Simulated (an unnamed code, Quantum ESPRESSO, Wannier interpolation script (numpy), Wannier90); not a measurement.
# Do two codes agree on the Hall response of free-standing triangular Nb monolayer, spacing 2.904 A?, part 2 of 2

Aim: run one cell of free-standing triangular Nb monolayer, spacing 2.904 A through two programs and see how far the Hall conductivities agree.

unnamed code, and Quantum ESPRESSO with Wannier90; PBE, plane waves, spinors with spin–orbit coupling; Wannier interpolation.

So far. Step 4 (Berry-phase sums): On the meshes from coarse to fine the spin Hall component z:xy at 200 K reads -0.412, -0.407 and -0.408 (hbar/e) e²/h. The last step changes it by under 1 %, so at the Fermi energy the sum has settled for this model. Step 5 (The state with spin–orbit coupling, Quantum ESPRESSO): The moments are lost.

## (9) Berry-phase sums

Level of this step: Wannier interpolation of PBE plane-wave DFT on spinors with spin-orbit coupling, PseudoDojo norm-conserving fully relativistic potentials; rigid bands, intrinsic parts; majority spin along the axis (Wannier interpolation script (numpy)).

The same sums are made on Wannier90's model.

A script takes Wannier90's subspace and gauge as they are, with no iterations of its own, and reads the exact spin matrices. Pairs of states closer than 0.02 eV are damped in the spin and orbital sums (the key broadening serves the optics alone). Meshes are rounded to multiples of the Wannier mesh, and the results are averaged over the point group, which imposes its zeros and equalities. The cell holds 14.0 Å along the normal, vacuum included. Logs give S/cm of that cell; tables and results give the sheet's conductance, and components with a current or field along the normal have no meaning. The axis is that of the majority spin, which the programs print as a positive magnetization.

File berry.in:

```
seed = w
model = wannier90
reduce_mesh = true
fermi_energy = -0.41720
temperature = 200
threads = 2
electrons = 5
meshes = 65 65 1  140 140 1  210 210 1
outer_window = -5.0 28.91
frozen_window = -5.0 2.58
broadening = 0.05
```

Launch:

```
$ python berry.py berry.in
```

What it wrote:

```text
Wannier interpolation of Berry-phase quantities

 bands 81, functions 18, k-points 25 (5 5 1), neighbours 8
 states in the outer window: 76 to 80; frozen: 10 to 12
 subspace: Omega_I = 20.7631 A^2 [...]; least singular value of the projections 5.24e-02; [...]; share on the trial orbitals 0.9749
 total spread 34.9490 A^2
   n      centre (A)                     spread (A^2)
   1    0.0000    0.0000    7.0000     2.6286
   2    0.0000    0.0000    7.0000     2.6286
   3    0.0000    0.0000    7.0000     2.7976
   4    0.0000    0.0000    7.0000     2.7976
   5    0.0000    0.0000    7.0000     2.9704
   6    0.0000    0.0000    7.0000     2.9705
[...]
sums are averaged over 48 operations of the point group (24 with time reversal)
 Fermi level of the model for 5 electrons at 200 K: -0.5009 eV (-84 meV from the typed one)
 model ready after 1 s

 anomalous Hall conductivity at the Fermi level (S/cm)
   mesh            T = 0: yz          zx          xy    |  T: yz          zx          xy       seconds   points summed
   65   65    1          0.0         0.0         0.0  |         0.0         0.0         0.0       1.0      4225
  140  140    1          0.0         0.0         0.0  |         0.0         0.0         0.0       0.5      2000
  210  210    1          0.0         0.0         0.0  |         0.0         0.0         0.0       1.0      4225
 mesh 65 65 1: spin Hall z:xy x:yz y:zx    -134.6      -1.6      -5.1; orbital    1150.1    -613.4     529.1; Nernst   0.000   0.000   0.000
 mesh 140 140 1: spin Hall z:xy x:yz y:zx    -135.0      -1.6      -5.1; orbital    1149.4    -614.1     527.2; Nernst   0.000   0.000   0.000
 mesh 210 210 1: spin Hall z:xy x:yz y:zx    -134.8      -1.6      -5.1; orbital    1149.7    -613.6     527.9; Nernst   0.000   0.000   0.000
 largest part removed by the averaging on the shifted mesh 65 65 1 (noise of model and mesh): ahc 0, shc 0, ohc 3

 at the Fermi level, T = 200 K: states below 5.000, density of states 2.062 /eV a cell
[...]
plasma energies xx yy zz (eV):    4.797    4.797    0.000
[...]
spin Hall conductivity ((hbar/e) S/cm); rows current, columns field
   x         0.0        0.0        0.0
             0.0        0.0       -1.6
             0.0        5.1        0.0
   y         0.0        0.0        1.6
             0.0        0.0        0.0
            -5.1        0.0        0.0
   z         0.0     -134.8        0.0
           134.8        0.0        0.0
             0.0        0.0        0.0
 orbital (atom-centred) Hall conductivity ((hbar/e) S/cm); rows current, columns field
   x         0.0        0.0        0.0
             0.0        0.0     -613.6
             0.0     -527.9        0.0
   y         0.0        0.0      613.6
             0.0        0.0        0.0
           527.9        0.0        0.0
   z         0.0     1149.7        0.0
         -1149.7        0.0        0.0
             0.0        0.0        0.0
[...]
done after 3 s
```

It took 3.7 s on 2 threads of Arm Neoverse V2, shared host; peak memory 0.16 GiB; 6.4 s of CPU time.

Counting electrons on the dense mesh moves the Fermi energy by -84 meV from the typed one; the mesh and smearing of the self-consistent run and the miss of the model all enter. All sums of the script use the moved value.

The model follows the run's bands within 1.5 eV of the Fermi energy to 24 meV r.m.s. and 104 meV at worst, inside the 50 and 400 meV that were set as limits.

On the meshes from coarse to fine the spin Hall component z:xy at 200 K reads -0.486, -0.488 and -0.487 (hbar/e) e²/h. The last step changes it by under 1 %, so at the Fermi energy the sum has settled for this model.

## (10) The two chains compared

Potentials: norm-conserving in the unnamed code, norm-conserving in Quantum ESPRESSO (the same PseudoDojo files). Cutoffs 890 and 952.4 eV, self-consistent meshes 8×8×1 and 10×10×1, smearing 0.05 and 0.136 eV.

```tsv
quantity	unnamed code	Quantum ESPRESSO
spin Hall conductivity ((hbar/e) e²/h)	-0.408	-0.487
miss along the path near the Fermi energy, r.m.s. (eV)	0.02699	0.0245
```

The runs together. Spin Hall conductivity against shift of the Fermi energy, zero at the neutral filling; values in (hbar/e) e²/h:

```tsv
shift of the Fermi energy (eV)	unnamed code	Quantum ESPRESSO
-1.50	0.054	0.068
-1.25	0.164	0.241
-1.00	0.732	0.649
-0.75	0.5	0.526
-0.50	-0.035	0.047
-0.25	-0.378	-0.803
0.00	-0.408	-0.487
0.25	-0.54	-0.568
0.50	-1.07	-1.09
0.75	-0.336	-0.323
1.00	-0.049	-0.061
1.25	0.918	0.717
1.50	-0.271	0.175
```

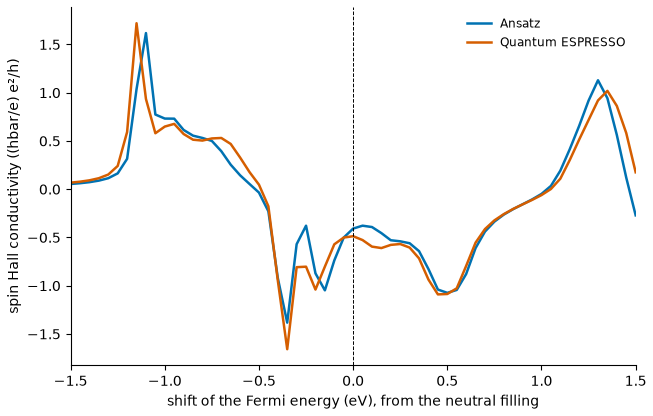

Spin Hall conductivity against shift of the Fermi energy.

## (11) By hand

The log gives -134.8 (ħ/e) × S/cm for a cell 14.00 Å high. A sheet's conductance is that value times the height: -134.8 S/cm × 14.00×10⁻⁸ cm = -1.887×10⁻⁵ S. One quantum is e²/h = 3.874×10⁻⁵ S, so the sheet carries -0.487 (ħ/e) × e²/h, whatever the vacuum.

## (12) What came out

- spin Hall conductivity, the unnamed code: -0.408 (hbar/e) e²/h
- spin Hall conductivity, Quantum ESPRESSO: -0.487 (hbar/e) e²/h

**Reading.** The spin Hall conductivities, -0.408 and -0.487, differ by 16 % of the larger, more than the last mesh step of either sum. The cause can lie in the models or in the self-consistent states themselves; these runs don't tell which. Over the scan the two curves (z:xy) lie furthest apart at a shift of -1.15 eV (1.04 against 1.72), which is 40 % of the larger curve's peak. Both models are summed by one script on like meshes, so this tests the states and the Wannier functions, not the sum. The spin operators differ too: projected for the unnamed code, exact for Quantum ESPRESSO. The orbital Hall values in the logs, 3.85 and 4.16, use the same shells but different trial orbitals. Only the intrinsic part is computed; wherever there are carriers, scattering adds side-jump and skew parts of either sign. The typed moments were lost or fell under 0.15 μB, so the values are those of a state taken as non-magnetic. The atoms were not relaxed.

[Logs and program files are shortened in this print: banners, set-up blocks, solver, clock and traceback lines can be left out without a mark of their own.]

[Logs are printed without paths, hosts, clocks, repeated set-up lines and the standing remarks that a program may print on its own settings, such as how far it seeks lower states.]

[Hosts, paths, dates, database ids (printed as entryN), source tags and the programs' standing remarks are cut or masked in the printed files.]

[Where a cell is said to come from a database of computed structures, the database is the Materials Project.]

[Lattice constants of own cells that a recipe calls measured were typed without a cited source.]

[This study's Quantum ESPRESSO runs used version 7.5.]
